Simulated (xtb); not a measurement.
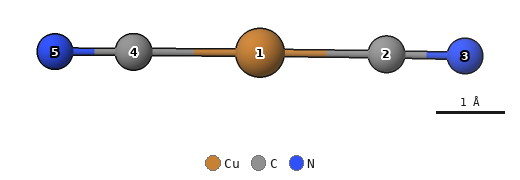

Fig. 1: The structure (ball-and-stick view, seen on its broad side; atoms are numbered from 1 in the order of the input). Sticks mark near contacts. Bond lengths as drawn: C–Cu 1.87 Å and C–N 1.16 Å.

## Energy and gradient calculation, with input and output: C2CuN2 (charge −1)

- system: C2CuN2, charge −1, multiplicity 3, SMILES N#[C][Cu-][C]#N
- method: GFN1-xTB (xtb 6.7.1)

The geometry is that of the parent species in another charge or spin state. The geometry comes from this level: GFN2-xTB.

Input file (mol.coord):
```
$coord
      0.010431288208      0.010771438910     -0.000736993189  cu
      0.011262767703      0.020276761317      3.532370558457  c
     -0.012169836243      0.022846788847      5.725870157616  n
     -0.000302356180     -0.014815452817     -3.531973715971  c
     -0.009202966227     -0.039117330780     -5.725530006914  n
$end
```

Run on 1 thread of Intel Xeon (Granite Rapids), 128 GiB of memory available, shared host.

Run as:
```bash
xtb mol.coord --chrg -1 --uhf 2 --gfn 1 --json --grad | tee xtb.out
```

Output:
```
* xtb version 6.7.1
   ID    Z sym.   atoms
    1   29 cu     1
    2    6 c      2, 4
    3    7 n      3, 5

           -------------------------------------------------
          |                Calculation Setup                |
           -------------------------------------------------

          program call               : xtb mol.coord --chrg -1 --uhf 2 --gfn 1 --json --grad
          coordinate file            : mol.coord
          omp threads                :                     1

           -------------------------------------------------
          |                 G F N 1 - x T B                 |
           -------------------------------------------------

      * Hamiltonian:
        H0-scaling (s, p, d)           1.850000    2.250000    2.000000
        zeta-weighting                 0.000000
      * Dispersion:
        s8                             2.400000
        a1                             0.630000
        a2                             5.000000
        s9                             0.000000
      * Repulsion:
        kExp                           1.500000
        rExp                           1.000000
      * Coulomb:
        alpha                          2.000000
        third order                    atomic
        anisotropic                    false
      * Halogen bond correction:
        rad-scale                      1.300000
        damping                        0.440000

          ...................................................
          :                      SETUP                      :
          :.................................................:
          :  # basis functions                  26          :
          :  # atomic orbitals                  25          :
          :  # shells                           11          :
          :  # electrons                        30          :
          :  # halogen bonds                     0          :
          :  max. iterations                   250          :
          :  Hamiltonian                  GFN1-xTB          :
          :  restarted?                      false          :
          :  GBSA solvation                  false          :
          :  PC potential                    false          :
          :  electronic temp.          300.0000000     K    :
          :  accuracy                    1.0000000          :
          :  -> integral cutoff          0.2500000E+02      :
          :  -> integral neglect         0.1000000E-07      :
          :  -> SCF convergence          0.1000000E-05 Eh   :
          :  -> wf. convergence          0.2000000E-04 e    :
          :  Broyden damping             0.4000000          :
          :  net charge                         -1          :
          :  unpaired electrons                  2          :
          ...................................................

 iter      E             dE          RMSdq      gap      omega  full diag
   1    -15.2479261 -0.152479E+02  0.116E+01    0.00       0.0  T
   2    -15.2915544 -0.436283E-01  0.767E+00    0.00       1.0  T
   3    -15.2910416  0.512823E-03  0.499E+00    0.00       1.0  T
   4    -15.3265360 -0.354944E-01  0.407E-01    0.00       1.0  T
   5    -15.3252653  0.127068E-02  0.349E-01    0.00       1.0  T
   6    -15.3267005 -0.143523E-02  0.168E-01    0.00       1.0  T
   7    -15.3270333 -0.332754E-03  0.577E-02    0.00       1.0  T
   8    -15.3270350 -0.168488E-05  0.345E-02    0.00       1.3  T
   9    -15.3270382 -0.320076E-05  0.414E-03    0.00      10.8  T
  10    -15.3270382 -0.438764E-07  0.130E-03    0.00      34.4  T
  11    -15.3270382 -0.391056E-08  0.426E-04    0.00     104.9  T
  12    -15.3270382 -0.500387E-09  0.405E-06    0.00   11038.6  T
  13    -15.3270382 -0.532907E-14  0.259E-06    0.00   17248.9  T

   *** convergence criteria satisfied after 13 iterations ***

         #    Occupation            Energy/Eh            Energy/eV
      -------------------------------------------------------------
         1        2.0000           -0.5327377             -14.4965
       ...           ...                  ...                  ...
        10        2.0000           -0.2581847              -7.0256
        11        2.0000           -0.2581847              -7.0256
        12        2.0000           -0.2527930              -6.8788
        13        2.0000           -0.2527922              -6.8788
        14        1.9988           -0.2431210              -6.6157
        15        1.0012           -0.2303710              -6.2687
        16        0.5003           -0.0751412              -2.0447 (HOMO)
        17        0.4997           -0.0751391              -2.0446 (LUMO)
        18                         -0.0085048              -0.2314
        19                         -0.0085022              -0.2314
        20                          0.1159945               3.1564
        21                          0.1160225               3.1571
       ...                                ...                  ...
        25                          1.2816867              34.8765
      -------------------------------------------------------------
                  HL-Gap            0.0000021 Eh            0.0001 eV
             Fermi-level           -0.1559430 Eh           -4.2434 eV

 transition dipole moment (au) for excitation:          15          16
     X       Y       Z
  -0.2350   0.6165  -0.0009  total (au/Debye):    0.660   1.677
 dE (eV)             :    4.224
 oscillator strength :  0.63698E-01

 SCC (total)                   0 d,  0 h,  0 min,  0.004 sec
 SCC setup                      ...        0 min,  0.000 sec (  1.183%)
 Dispersion                     ...        0 min,  0.000 sec (  0.440%)
 classical contributions        ...        0 min,  0.000 sec (  0.172%)
 integral evaluation            ...        0 min,  0.001 sec ( 19.688%)
 iterations                     ...        0 min,  0.001 sec ( 27.317%)
 molecular gradient             ...        0 min,  0.001 sec ( 26.949%)
 printout                       ...        0 min,  0.001 sec ( 24.134%)

         :::::::::::::::::::::::::::::::::::::::::::::::::::::
         ::                     SUMMARY                     ::
         :::::::::::::::::::::::::::::::::::::::::::::::::::::
         :: total energy             -15.132793924131 Eh    ::
         :: gradient norm              0.102394226755 Eh/a0 ::
         :: HOMO-LUMO gap              0.000057256836 eV    ::
         ::.................................................::
         :: SCC energy               -15.327038226475 Eh    ::
         :: -> electrostatic           0.132565377787 Eh    ::
         :: repulsion energy           0.195722961417 Eh    ::
         :: dispersion energy         -0.001478659074 Eh    ::
         :: halogen bond corr.         0.000000000000 Eh    ::
         :: add. restraining           0.000000000000 Eh    ::
         :: total charge              -1.000000000000 e     ::
         :::::::::::::::::::::::::::::::::::::::::::::::::::::

           -------------------------------------------------
          |                Property Printout                |
           -------------------------------------------------

    * Orbital Energies and Occupations

         #    Occupation            Energy/Eh            Energy/eV
      -------------------------------------------------------------
         1        2.0000           -0.5327377             -14.4965
       ...           ...                  ...                  ...
         4        2.0000           -0.3351430              -9.1197
         5        2.0000           -0.2862587              -7.7895
         6        2.0000           -0.2862582              -7.7895
         7        2.0000           -0.2855265              -7.7696
         8        2.0000           -0.2855256              -7.7695
         9        2.0000           -0.2737113              -7.4481
        10        2.0000           -0.2581847              -7.0256
        11        2.0000           -0.2581847              -7.0256
        12        2.0000           -0.2527930              -6.8788
        13        2.0000           -0.2527922              -6.8788
        14        1.9988           -0.2431210              -6.6157
        15        1.0012           -0.2303710              -6.2687
        16        0.5003           -0.0751412              -2.0447 (HOMO)
        17        0.4997           -0.0751391              -2.0446 (LUMO)
        18                         -0.0085048              -0.2314
        19                         -0.0085022              -0.2314
        20                          0.1159945               3.1564
        21                          0.1160225               3.1571
        22                          0.1893004               5.1511
        23                          0.9240943              25.1459
        24                          1.2475309              33.9470
        25                          1.2816867              34.8765
      -------------------------------------------------------------
                  HL-Gap            0.0000021 Eh            0.0001 eV
             Fermi-level           -0.1559430 Eh           -4.2434 eV

  Mulliken/CM5 charges         n(s)   n(p)   n(d)
     1cu   -0.07931  0.04927   0.607  1.066  9.406
     2c     0.00322  0.06262   1.188  2.809  0.000
     3n    -0.46359 -0.58720   1.676  3.787  0.000
     4c     0.00328  0.06253   1.188  2.809  0.000
     5n    -0.46360 -0.58721   1.676  3.787  0.000

Wiberg/Mayer (AO) data.
largest (>0.10) Wiberg bond orders for each atom

 ---------------------------------------------------------------------------
     #   Z sym  total        # sym  WBO       # sym  WBO       # sym  WBO
 ---------------------------------------------------------------------------
     1  29 cu   2.462 --     4 c    1.058     2 c    1.058     5 n    0.173
                             3 n    0.173
     2   6 c    3.724 --     3 n    2.566     1 cu   1.058
     3   7 n    2.784 --     2 c    2.566     1 cu   0.173
     4   6 c    3.723 --     5 n    2.565     1 cu   1.058
     5   7 n    2.783 --     4 c    2.565     1 cu   0.173
 ---------------------------------------------------------------------------

Topologies differ in total number of bonds
Writing topology from bond orders to xtbtopo.mol

 dipole moment from electron density (au)
     X       Y       Z
   0.0129   0.0101  -0.0004  total (Debye):    0.042

           -------------------------------------------------
          | TOTAL ENERGY              -15.132793924131 Eh   |
          | GRADIENT NORM               0.102394226755 Eh/α |
          | HOMO-LUMO GAP               0.000057256836 eV   |
           -------------------------------------------------

------------------------------------------------------------------------
------------------------------------------------------------------------
 total:
 *  cpu-time:     0 d,  0 h,  0 min,  0.007 sec
 * ratio c/w:     1.000 speedup
 SCF:
 *  cpu-time:     0 d,  0 h,  0 min,  0.004 sec
 * ratio c/w:     1.000 speedup
```

Standard error:
```
normal termination of xtb
```

Key numbers:

| quantity | value |
| --- | --- |
| outcome | converged |
| electrons treated | 30 |
| total energy | −15.132794 hartree |
| dispersion energy | −0.001479 hartree |
| basis functions | 26 |
| largest force | 2.669 eV/Å |
| peak memory | 0.068 GiB |
